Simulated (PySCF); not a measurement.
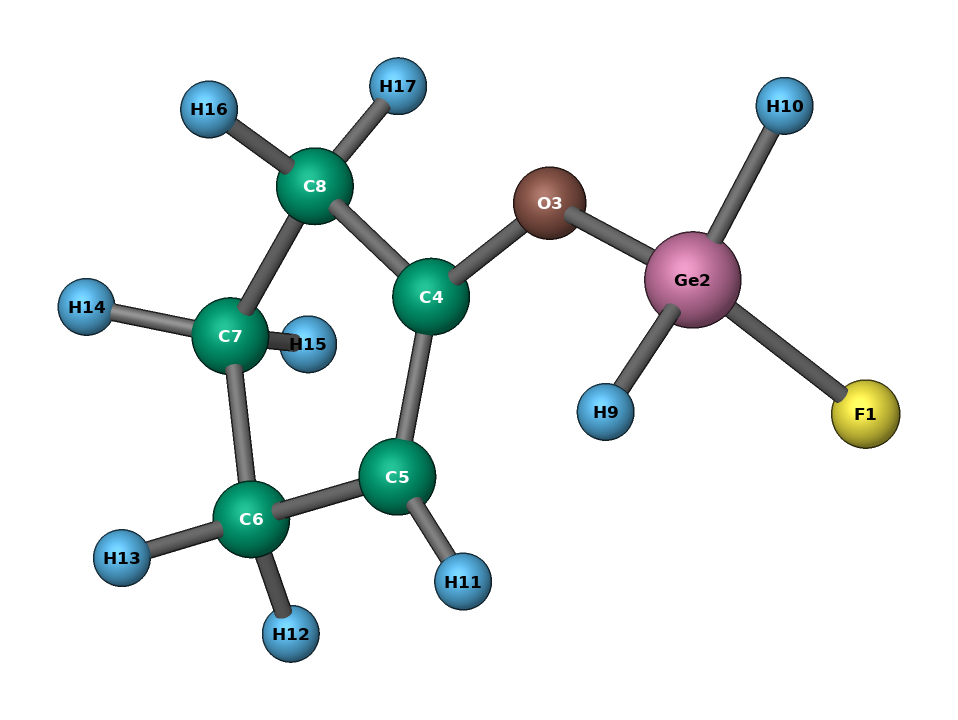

The questions are on ESP-fitted charges. The geometry was computed by an optimisation with GFN2-xTB. No frequency run is at hand to confirm it as a minimum. Properties computed with PBE0/pcSseg-1, gas phase (PySCF 2.14.0).

List the ESP-fitted charges.

```json
{"atom": "F1", "value (e)": "−0.34"}
{"atom": "Ge2", "value (e)": "0.71"}
{"atom": "O3", "value (e)": "−0.49"}
{"atom": "C4", "value (e)": "0.40"}
{"atom": "C5", "value (e)": "−0.42"}
{"atom": "C6", "value (e)": "0.01"}
{"atom": "C7", "value (e)": "−0.19"}
{"atom": "C8", "value (e)": "−0.09"}
{"atom": "H9", "value (e)": "−0.07"}
{"atom": "H10", "value (e)": "−0.04"}
{"atom": "H11", "value (e)": "0.18"}
{"atom": "H12", "value (e)": "0.05"}
{"atom": "H13", "value (e)": "0.04"}
{"atom": "H14", "value (e)": "0.07"}
{"atom": "H15", "value (e)": "0.08"}
{"atom": "H16", "value (e)": "0.05"}
{"atom": "H17", "value (e)": "0.06"}
```

The geometry is semi-empirical. Around Ge such bond lengths and angles can be off by a tenth of an ångström or more and by several degrees, and values that hang on the shape move with them.

The PBE0/pcSseg-1 NMR shielding run behind this (17 atoms in its input) took 69 s (wall time) on one thread of Arm Neoverse N1, with a peak memory of 1 GiB. The host was shared with other jobs.
